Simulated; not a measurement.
## AlGaAs2 (zincblende [001] superlattice): the gap up the ladder of methods

Wanted: a ladder of band gaps for AlGaAs2 (zincblende [001] superlattice), from density functionals to G0W0.

Program: an electronic-structure code. Level of theory: density functionals, hybrids and G0W0, plane waves, PAW. Results are calculated unless marked as measured.

### 1. The starting structure

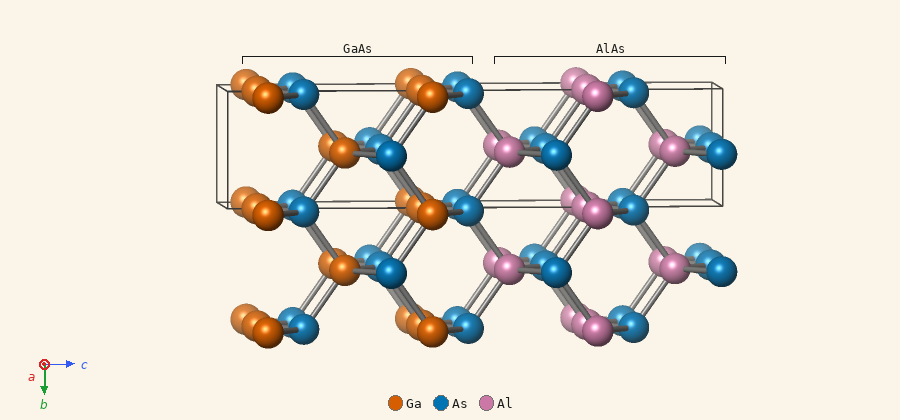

The starting structure, seen from the side, with the c axis across the page (gallium orange, arsenic blue, aluminium pink). 2×2×1 cells are drawn. Some periodic images of atoms are drawn too.

The cell holds 12 atoms: 3 Ga, 6 As and 3 Al. Cell: a = 4.012 Å, b = 4.012 Å, c = 16.964 Å, α = 90.0°, β = 90.0°, γ = 90.0°. It derives from GaAs. Regions: GaAs, 6 atoms (3 Ga and 3 As); AlAs, 6 atoms (3 Al and 3 As). The structure's axis is c.

The structure was relaxed with PBEsol. The runs that relaxed it are not among those shown. The default PAW set here is soft_1. Its files were made with PBE; for other functionals the partial waves and projectors stay those of PBE.

### 2. PBEsol on the 6×6×2 mesh

Levels along a band path and on the mesh show where this functional puts the band edges.

This step: DFT, PBEsol, plane waves, PAW.

The input, input.yaml:

```yaml
crystal:
  lattice:
    - [4.0119392945, 0.0, 0.0]
    - [0.0, 4.0119825567, 0.0]
    - [0.0, 0.0, 16.9639990008]
  atoms:
    - { symbol: Ga, position: [0.0, 0.0, 0.041883131] }
    - { symbol: As, position: [0.5, 0.0, 0.1250030985] }
    - { symbol: Ga, position: [0.5, 0.5, 0.2080747316] }
    - { symbol: As, position: [0.0, 0.5, 0.2911462969] }
    - { symbol: Ga, position: [0.0, 0.0, 0.3742615825] }
    - { symbol: As, position: [0.5, 0.0, 0.4576570677] }
    - { symbol: Al, position: [0.5, 0.5, 0.5409535735] }
    - { symbol: As, position: [0.0, 0.5, 0.6244927567] }
    - { symbol: Al, position: [0.0, 0.0, 0.7080706728] }
    - { symbol: As, position: [0.5, 0.0, 0.7916495587] }
    - { symbol: Al, position: [0.5, 0.5, 0.8751865784] }
    - { symbol: As, position: [0.0, 0.5, 0.958483386] }
kpoints:
  mp_grid: { grid: [6, 6, 2] }
  band_path:
    path:
      - [[0.0, 0.0, 0.0], [0.5, 0.0, 0.0], [0.5, 0.5, 0.0], [0.0, 0.5, 0.0], [0.0, 0.0, 0.0], [0.0, 0.0, 0.5], [0.5, 0.0, 0.5], [0.5, 0.5, 0.5], [0.0, 0.5, 0.5], [0.0, 0.0, 0.5]]
      - [[0.5, 0.0, 0.0], [0.5, 0.0, 0.5]]
      - [[0.0, 0.5, 0.0], [0.0, 0.5, 0.5]]
      - [[0.5, 0.5, 0.0], [0.5, 0.5, 0.5]]
    npoints: 10
hamiltonian:
  xc: pbesol
  pseudopotentials: { kind: paw, paw: { folder: "./paw" } }
scf:
  occupations: { method: fermi_dirac, width: 0.02 }
  n_extra_bands: 8
output:
  eigenvalues: true
  forces: true
  stress: true
  write_density: true
  write_potential: true
  elf: true
  volumetric_format: npy
```

The run is started by

```console
$ dft run input.yaml --threads 3 --pin off --max-ram 92160MiB --backend cuda --events-out ev --progress --plain --runs-dir out --devices 1 --max-vram 13GiB
```

Numbers of over 12 decimals in the logs are rounded to 6 here.

The log of the run:

```text
Warning: 4 symmetry operations that the atoms keep within the bar at which the run's group was sought (crystal.symmetry.tolerance 1.0e-5, or twice it) were not taken beside the 4 unitary ones that the detection took (of a slab, those that keep its plane). If the more symmetric cell is meant, write the vectors of crystal.lattice to more decimals, or, with the positions in fractional coordinates, give it by lengths and [...]
Warning: <dir> the record states the generating functional pbe (its physics header spells it `PBE`), which answers neither for hamiltonian.xc's functional nor for the pbesol family's — results may be inconsistent (PPs are generated against a specific XC)
Warning: <dir> the record states the generating functional pbe (its physics header spells it `PBE`), which answers neither for hamiltonian.xc's functional nor for the pbesol family's — results may be inconsistent (PPs are generated against a specific XC)
Warning: <dir> the record states the generating functional pbe (its physics header spells it `PBE`), which answers neither for hamiltonian.xc's functional nor for the pbesol family's — results may be inconsistent (PPs are generated against a specific XC)
scf.n_extra_bands = 8 over 69 filled bands (N_el = 138.0): the run solves 77 bands
GPUs: using 1 of 1 available (devices: 1).
Engine: dft, x86_64-unknown-linux-gnu
Pseudopotentials: kind: paw
Pseudopotential: Ga, paw, valence charge 13, recommended cutoff 420 eV (normal), <dir>
Pseudopotential: As, paw, valence charge 15, recommended cutoff 420 eV (normal), <dir>
Pseudopotential: Al, paw, valence charge 3, recommended cutoff 420 eV (normal), <dir>
Functional definition: PBEsol
  exchange = pbesol_x
  correlation = pbesol_c
device memory: the entry about to start is reckoned to put 6.1 GiB on a device that reports 78.5 GiB free (of which the cap on the GPU budget leaves the run 13.0 GiB)
GPU FFT provider: cuFFT
GPU libraries: cuBLAS 13.8.2, cuFFT 12.4.0, cuSOLVER 12.3.4
Crystal: 12 atoms, lattice volume = 273.050 Å³
Basis set: ecut = 420 eV, 5297 PW (Γ), exchange–correlation on 54×54×240 points (8 copies of the dense FFT grid, shifted against one another)
Bands: 77, of which v1, the nominal top of the filled ones, is band 69 counted from 1 (68 counted from 0)
Symmetry: 4 space group operations
Space group: Pmm2 (ITA 25), of the structure as read, at distance tolerance 6.5e-5 Å
k-points: 32 of 72
Non-local potential: Ga, projectors of the file, l = 0: 2, l = 1: 2, l = 2: 3, l = 3: 1
Non-local potential: As, projectors of the file, l = 0: 2, l = 1: 2, l = 2: 3, l = 3: 1
Non-local potential: Al, projectors of the file, l = 0: 2, l = 1: 2, l = 2: 1
PAW form: soft (Blöchl's): semilocal exchange-correlation on the pseudo side does not see the compensation charge
PAW frozen core: Ga, regenerated for the run's functional, and the local potential with it (the file was generated under x = pbe(κ = 0.804, μ = 0.219515), c = pbe(β = 0.066725))
PAW frozen core: As, regenerated for the run's functional, and the local potential with it (the file was generated under x = pbe(κ = 0.804, μ = 0.219515), c = pbe(β = 0.066725))
PAW frozen core: Al, regenerated for the run's functional, and the local potential with it (the file was generated under x = pbe(κ = 0.804, μ = 0.219515), c = pbe(β = 0.066725))
PAW one-centre angular grid: Ga, 590 points (default); XC on 64 Gauss nodes
PAW one-centre angular grid: As, 590 points (default); XC on 64 Gauss nodes
PAW one-centre angular grid: Al, 110 points (default); XC on 64 Gauss nodes
Initial density: superposition of atomic densities (chi_scale 0.1, normalization cell, long waves kept (reshape's long-wave potential 0.42 eV rms))
Initial wavefunctions: pseudopotential atomic-orbital guess
GPU buffer pool allocated for 87480 grid points (all kernels)
GPU transforms: local potential and band sums: pruned to the plane-wave sphere, on 27×27×120
Functional: x = pbesol(κ = 0.804, μ = 0.123457), c = pbesol(β = 0.046)
SCF iter   1: F=—  HF=-41686.913015 eV  |F-HF|=—  |Δ(HF+E_count)|=         —  Δρ=4.15e-2  dr2=4.27e0  ethr=3.10e-3  ⟨swp⟩=6.3  Hψ=9177  notcnv=0
preconditioner: auto → Resta (q_TF=auto, 2.435 Å⁻¹)  ε∞=3.7  [insulator: Δε(μ)=1.127 eV  Ē_g=12.031 eV  σ=0.020 eV  W_gap=1.00  n_scr=76 (ndim 8)  ℏωp=19.8 eV  f_vac=0.000  D(μ)=0.00/eV (n_scr^D=0)  ε∞_Penn≈3.7]
SCF iter   2: F=—  HF=-41686.221019 eV  |F-HF|=—  |Δ(HF+E_count)|=   6.92e-1  Δρ=2.26e-2  dr2=1.14e0  ethr=3.09e-3  ⟨swp⟩=2.3  Hψ=3123  notcnv=0  defer=83
SCF iter   3: F=—  HF=-41685.985295 eV  |F-HF|=—  |Δ(HF+E_count)|=   2.36e-1  Δρ=6.16e-3  dr2=5.36e-1  ethr=8.24e-4  ⟨swp⟩=3.2  Hψ=4192  notcnv=0  defer=82
SCF iter   4: F=—  HF=-41685.902378 eV  |F-HF|=—  |Δ(HF+E_count)|=   8.29e-2  Δρ=2.00e-3  dr2=1.06e-2  ethr=3.88e-4  ⟨swp⟩=2.9  Hψ=4673  notcnv=0  defer=81
SCF iter   5: F=—  HF=-41685.908070 eV  |F-HF|=—  |Δ(HF+E_count)|=   5.69e-3  Δρ=5.48e-4  dr2=1.14e-3  ethr=7.71e-6  ⟨swp⟩=2.0  Hψ=4766  notcnv=0  defer=81
SCF iter   6: F=—  HF=-41685.908054 eV  |F-HF|=—  |Δ(HF+E_count)|=   1.64e-5  Δρ=2.09e-4  dr2=1.74e-4  ethr=8.26e-7  ⟨swp⟩=2.0  Hψ=4642  notcnv=0  defer=81
SCF iter   7: F=—  HF=-41685.907836 eV  |F-HF|=—  |Δ(HF+E_count)|=   2.18e-4  Δρ=1.21e-4  dr2=4.33e-5  ethr=1.26e-7  ⟨swp⟩=2.0  Hψ=4591  notcnv=0  defer=81
SCF iter   8: F=—  HF=-41685.908293 eV  |F-HF|=—  |Δ(HF+E_count)|=   4.57e-4  Δρ=4.45e-5  dr2=4.87e-6  ethr=3.13e-8  ⟨swp⟩=2.0  Hψ=4610  notcnv=0  defer=81
SCF iter   9: F=—  HF=-41685.908295 eV  |F-HF|=—  |Δ(HF+E_count)|=   2.60e-6  Δρ=8.45e-6  dr2=1.80e-7  ethr=3.53e-9  ⟨swp⟩=2.0  Hψ=3563  notcnv=0  defer=81
SCF iter  10: F=—  HF=-41685.908296 eV  |F-HF|=—  |Δ(HF+E_count)|=   1.41e-7  Δρ=4.24e-6  dr2=3.85e-8  ethr=7.25e-11  ⟨swp⟩=15.3  Hψ=21211  notcnv=0
SCF iter  11: F=-41685.908296 eV  HF=-41685.908296 eV  |F-HF|=3.01e-9  |Δ(HF+E_count)|=   3.22e-8  Δρ=1.87e-6  dr2=7.86e-9  ethr=2.79e-11  ⟨swp⟩=8.1  Hψ=19114  notcnv=0
SCF 1 converged in 11 iterations: F = -41685.908296 eV  dr2 = 7.86e-9
[...]
device memory: the entry about to start is reckoned to put 5.1 GiB on a device that reports 64.5 GiB free (of which the cap on the GPU budget leaves the run 13.0 GiB)
NSCF: frozen V_eff on 124 k-points
SCF converged after 11 iterations
Free energy (F): -41685.908296 eV
Harris-Foulkes:  -41685.908296 eV  (|F-HF|=3.01e-9)
Internal energy: -41685.908296 eV  (E = F + TS)
E sigma→0 (E₀):  -41685.908296 eV
Fermi energy:    7.404315 eV
--- Per-component energies (eV) ---
  E_band       = -1817.794725
  E_kinetic    = 991.451894
  E_local      = -22223.396614  (includes V_loc(G=0)·N_el)
  E_nonlocal   = -2597.473624
  E_hartree    = 12311.257386
  E_xc         = -720.560803
  E_vxc        = -698.662554  (∫ρ·V_xc dr)
  E_paw        = -19053.915781  (= ΣΔE_a)
  E_vpaw       = -1912.232439  (= ΣTr[D̂ρ^β])
  E_aug_tail   = -0.000813  (compensation charges beyond the density's cutoff)
  E_ewald      = -10401.714878
  E_core_change = 8.444936  (= ΣΔE_core)
  E_smearing   = -0.000000  (= −TS)
  E_closure    = 0.000000  (closes the sum)
  Σ components = -41685.908296   (vs F -41685.908296, Δ=0.00e0)
--- Forces (eV/Å), atoms counted from 1 ---
  atom   1  Ga     0.00000000     0.00000000     0.00029153
  atom   2  As     0.00000000     0.00000000    -0.00029083
  atom   3  Ga     0.00000000     0.00000000    -0.00015065
  atom   4  As     0.00000000     0.00000000    -0.00003909
  atom   5  Ga     0.00000000     0.00000000    -0.00042610
  atom   6  As     0.00000000     0.00000000    -0.00098973
  atom   7  Al     0.00000000     0.00000000    -0.00055676
  atom   8  As     0.00000000     0.00000000     0.00013992
  atom   9  Al     0.00000000     0.00000000    -0.00002014
  atom  10  As     0.00000000     0.00000000    -0.00025777
  atom  11  Al     0.00000000     0.00000000     0.00068529
  atom  12  As     0.00000000     0.00000000     0.00161439
  max |Σ_I F_I| component: 5.69e-8 eV/Å
--- Stress (GPa, compression-positive) ---
       -0.002647       0.000000       0.000000
        0.000000      -0.003999       0.000000
        0.000000       0.000000      -0.006259
  P = ⅓ Tr σ = -0.0043 GPa (-0.043 kbar)
--- Band table (eV; the first three rows and the last of 32) ---
  k-point 0: bands = [... 65 lower, 5.9417, 6.8498, 6.8606, 6.8607, 7.9287, 8.1207, 8.4934, 8.5858, ... 4 higher]
  k-point 1: bands = [... 65 lower, 6.4145, 6.4146, 6.6830, 6.6831, 8.0884, 8.4110, 8.7072, 8.8173, ... 4 higher]
  k-point 2: bands = [... 65 lower, 6.0369, 6.1139, 6.3115, 6.7711, 8.5475, 8.9478, 9.0519, 9.0909, ... 4 higher]
  k-point 31: bands = [... 65 lower, 4.2099, 4.2100, 4.2355, 4.2355, 8.5460, 8.5460, 8.8660, 8.8660, ... 4 higher]
```

Wall time 30 s (1 × NVIDIA H100 80GB HBM3 (shared by 6 runs) with 3 threads of AMD EPYC 7R13 (Zen 3), shared host); peak memory 1.2 GiB; 13 s of CPU time.

Reading the cycles: dr2 is the Hartree energy of the density residual (eV), the measure of convergence; HF is the Harris–Foulkes estimate of the energy, which meets the free energy F at convergence.

Numbers from this step:

- pressure: -0.004302 GPa
- filled bands: 69
- gap: 1.068 eV
- valence top at: Γ
- conduction bottom at: Γ
- least direct gap: 1.068 eV

Over mesh and path the gap is 1.068 eV, direct, at k = Γ. The program's warnings for this run: near symmetry operations not taken; pseudo functional mismatch.

### 3. PBEsol+SOC on the 6×6×2 mesh

This run has two-component orbitals with spin-orbit coupling.

This step: DFT, PBEsol with spin-orbit coupling, plane waves, PAW.

Edit input.yaml of step 2 so:

```diff
@@ -22,13 +22,20 @@
     path:
-      - [[0.0, 0.0, 0.0], [0.5, 0.0, 0.0], [0.5, 0.5, 0.0], [0.0, 0.5, 0.0], [0.0, 0.0, 0.0], [0.0, 0.0, 0.5], [0.5, 0.0, 0.5], [0.5, 0.5, 0.5], [0.0, 0.5, 0.5], [0.0, 0.0, 0.5]]
-      - [[0.5, 0.0, 0.0], [0.5, 0.0, 0.5]]
-      - [[0.0, 0.5, 0.0], [0.0, 0.5, 0.5]]
-      - [[0.5, 0.5, 0.0], [0.5, 0.5, 0.5]]
-    npoints: 10
+      - [0.0, 0.0, 0.0]
+      - [0.5, 0.0, 0.0]
+      - [0.5, 0.5, 0.0]
+      - [0.0, 0.5, 0.0]
+      - [0.0, 0.0, 0.5]
+      - [0.5, 0.0, 0.5]
+      - [0.5, 0.5, 0.5]
+      - [0.0, 0.5, 0.5]
+    npoints: 1
 hamiltonian:
   xc: pbesol
-  pseudopotentials: { kind: paw, paw: { folder: "./paw" } }
+  pseudopotentials: { kind: paw_fr, paw: { folder: "./paw" } }
 scf:
   occupations: { method: fermi_dirac, width: 0.02 }
-  n_extra_bands: 8
+  n_extra_bands: 16
+magnetization:
+  noncollinear: true
+  spin_orbit: true
 output:
@@ -37,5 +44 @@
   stress: true
-  write_density: true
-  write_potential: true
-  elf: true
-  volumetric_format: npy
```

The log of the run:

```text
[...]
GPUs: using 1 of 1 available (devices: 1).
[...]
non-collinear run that drives no moment, with spin-orbit: no starting moment large enough to seed its density (crystal.atoms[].spin), no starting occupations that ask for one, no magnetisation constraint and no magnetic field, so the semilocal B_xc is pinned to zero
[...]
GPU FFT provider: cuFFT
GPU libraries: cuBLAS 13.8.2, cuFFT 12.4.0, cuSOLVER 12.3.4
Crystal: 12 atoms, lattice volume = 273.050 Å³
Basis set: ecut = 420 eV, 5297 PW (Γ), exchange–correlation on 54×54×240 points (8 copies of the dense FFT grid, shifted against one another)
Bands: 154, of which v1, the nominal top of the filled ones, is band 138 counted from 1 (137 counted from 0)
Symmetry: 4 space group operations + 4 with time reversal
[...]
k-points: 32 of 72
[...]
atom   8  As     0.00000000     0.00000000     0.00010644
  atom   9  Al     0.00000000     0.00000000    -0.00001899
  atom  10  As     0.00000000     0.00000000    -0.00022559
  atom  11  Al     0.00000000     0.00000000     0.00071919
  atom  12  As     0.00000000     0.00000000     0.00204449
  max |Σ_I F_I| component: 3.32e-8 eV/Å
--- Stress (GPa, compression-positive) ---
       -0.008252       0.000000       0.000000
        0.000000      -0.009604       0.000000
        0.000000       0.000000      -0.011006
  P = ⅓ Tr σ = -0.0096 GPa (-0.096 kbar)
--- Band table (eV; the first three rows and the last of 32) ---
  k-point 0: bands = [... 134 lower, 6.9566, 6.9566, 6.9648, 6.9648, 7.9304, 7.9304, 8.1203, 8.1203, ... 12 higher]
  k-point 1: bands = [... 134 lower, 6.6065, 6.6065, 6.7785, 6.7785, 8.0881, 8.0881, 8.4111, 8.4111, ... 12 higher]
  k-point 2: bands = [... 134 lower, 6.2931, 6.3129, 6.7866, 6.7907, 8.5431, 8.5510, 8.9427, 8.9533, ... 12 higher]
  k-point 31: bands = [... 134 lower, 4.2586, 4.2586, 4.2774, 4.2774, 8.5438, 8.5438, 8.5457, 8.5457, ... 12 higher]
[key lines of the parts left out:]
SCF converged after 10 iterations
Magnetization: |M| = 0.0000 μB,  M = (+0.0000, +0.0000, +0.0000) μB
Free energy (F): -41686.864091 eV
Fermi energy:    7.452653 eV
```

It took 30 s on 1 × NVIDIA H100 80GB HBM3 (shared by 6 runs) with 3 threads; peak memory 1.3 GiB; 13 s of CPU time.

This step gave:

```yaml
pressure: -0.009621 GPa
gap: 0.9656 eV
valence_top_at: Γ
conduction_bottom_at: Γ
least_direct_gap: 0.9656 eV
```

Over mesh and listed points the gap is 0.966 eV, direct, at k = Γ. PBEsol+SOC against PBEsol: 0.966 − 1.068 = −0.102 eV, with the same mesh, set of files (read in its fully relativistic form for the spin-orbit run) and cutoff, and both edges at the same k points. The spin-orbit run sees mesh and listed points alone, so its gap is an upper bound: the coupling can move an edge off these points, the more so as this crystal has no centre of inversion, and the change over the zone, its sign included where it is small, is not known. The program's warnings for this run: near symmetry operations not taken; pseudo functional mismatch.

### 4. HSE06 on the 4×4×2 mesh

HSE06 mixes in a quarter of exact exchange at short range.

This step: DFT, HSE06, plane waves, PAW.

Edit input.yaml of step 3 so:

```diff
@@ -19,3 +19,3 @@
 kpoints:
-  mp_grid: { grid: [6, 6, 2] }
+  mp_grid: { grid: [4, 4, 2] }
   band_path:
@@ -32,13 +32,8 @@
 hamiltonian:
-  xc: pbesol
-  pseudopotentials: { kind: paw_fr, paw: { folder: "./paw" } }
+  xc: hse06
+  pseudopotentials: { kind: paw, paw: { folder: "./paw" } }
 scf:
-  occupations: { method: fermi_dirac, width: 0.02 }
-  n_extra_bands: 16
-magnetization:
-  noncollinear: true
-  spin_orbit: true
+  occupations: { method: fixed }
+  n_extra_bands: 8
 output:
   eigenvalues: true
-  forces: true
-  stress: true
```

The log of the run:

```text
[...]
GPUs: using 1 of 1 available (devices: 1).
[...]
davidson cushion auto → on  (no smearing: the cushion is to keep the highest requested band from converging to the state above it; pin scf.eigensolver.cushion to override)
[...]
GPU FFT provider: cuFFT
GPU libraries: cuBLAS 13.8.2, cuFFT 12.4.0, cuSOLVER 12.3.4
Crystal: 12 atoms, lattice volume = 273.050 Å³
Basis set: ecut = 420 eV, 5297 PW (Γ)
[...]
E sigma→0 (E₀):  -42113.622316 eV
Fermi energy:    6.563872 eV
[...]
--- Band table (eV; the first three rows and the last of 18) ---
  k-point 0: bands = [... 65 lower, 5.5694, 6.5496, 6.5496, 6.5639, 8.5487, 8.5823, 8.9530, 9.0314, ... 4 higher]
  k-point 1: bands = [... 65 lower, 6.0735, 6.0736, 6.3685, 6.3686, 8.5243, 8.8419, 9.2577, 9.3010, ... 4 higher]
  k-point 2: bands = [... 65 lower, 5.6644, 5.8328, 5.8503, 6.3075, 9.2571, 9.3227, 9.3525, 9.8154, ... 4 higher]
  k-point 17: bands = [... 65 lower, 3.7121, 3.7122, 3.7240, 3.7241, 8.9785, 8.9785, 9.3028, 9.3028, ... 4 higher]
[key lines of the parts left out:]
Free energy (F): -42113.622316 eV
```

It took 88 s on 1 × NVIDIA H100 80GB HBM3 (shared by 6 runs) with 3 threads; peak memory 1.8 GiB; 2 min of CPU time.

Numbers from this step:

```yaml
gap: 1.960 eV
valence_top_at: Γ
conduction_bottom_at: Z
least_direct_gap: 1.985 eV
exact_exchange_fraction: 0.25
```

Over mesh and listed points the gap is 1.960 eV, from k = Γ to k = (0.000, 0.000, 0.500). The least direct gap found is 1.985 eV, at k = Γ. HSE06 against PBEsol: 1.960 − 1.068 = +0.892 eV. The runs also differ in mesh (6×6×2 and 4×4×2), and the conduction bottom lies at another k point, so how much of this comes from the functional alone is not known. The program's warnings for this run: metallic iterate; near symmetry operations not taken.

(Part 1 of 2 ends here.)

[Paths, hosts, dates, memory and timing lines, banners, echoed tables and standing remarks are left out of the program output.]

[Logs are printed without paths, hosts, clocks, repeated set-up lines and the standing remarks that a program may print on its own settings, such as how far it seeks lower states.]

[Runs of the session that timed out or met a known fault of the program may be left out.]

[Cells called generated may have been cut or substituted from an entry of the Crystallography Open Database or the Materials Project.]

[Hosts, paths, dates, database ids (printed as entryN), source tags and the programs' standing remarks are cut or masked in the printed files.]

[Where an RPA ε∞ is given, it is that of the G0W0 mesh and is not shown converged in it. Names of k-points follow the symmetry that the program found, which can be lower than the space group named. Band edges on a path are those of the sampled points; other points can move an edge, and change direct to indirect where valleys lie close.]

[Hybrid gaps are those of their k-mesh and are not shown converged in it.]
